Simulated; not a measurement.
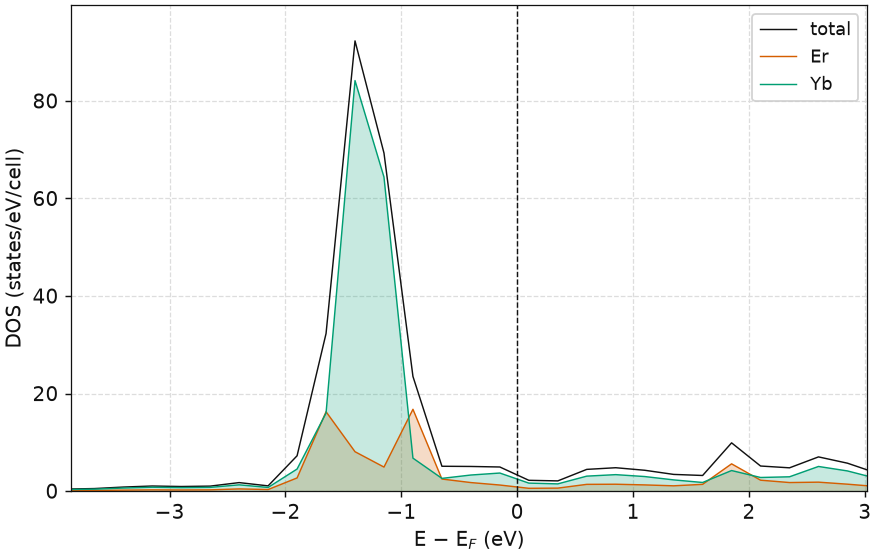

Density of states. Energies are counted from the Fermi level. The partial curves are projected on Löwdin-orthogonalised atomic shells.

System: Yb3Er, space group Pm-3m, 4 atoms in the cell, a structure borrowed from another compound.

DFT with PBE, PAW plane waves, Ueff = 3.88 eV on Er f; Ueff = 3.96 eV on Yb f, no spin polarisation, 5×5×5 k mesh, 420 eV cutoff.

Q: Metal or insulator, and how many states lie at the Fermi level?

A: It is a metal. The density of states at the Fermi level isn't well fixed here: it changes fast, and within 0.3 eV it runs from 2.1 to 5 per eV and cell.

Q: Where is the tallest peak in the window, and which states make it?

A: The tallest peak in the window is at −1.4 eV; by projected weight it is Yb almost alone.

Q: Which states dominate at the Fermi level?

A: By projected weight, the states within 0.3 eV of the Fermi level are Yb (75 %) and Er (25 %).

The open f shell carries no moment in this run, so this isn't likely the ground state. This magnetic state lies 581 meV an atom above the lowest one found. The structure was built from a prototype or by substitution, so it need not be a known phase. The cell is at 26 GPa in this functional. Spin-orbit coupling is left out, which matters for Yb and Er.

Cost: the run behind this (4 atoms in its input) took 66 s on one thread of Intel Xeon 6975P-C (Granite Rapids). The command was `dft run input.yaml --threads 1 --pin off --max-ram 2560MiB --backend cpu --events-out ev --progress --plain --runs-dir out`. The host was shared, so the time is rough. The program was a development build.
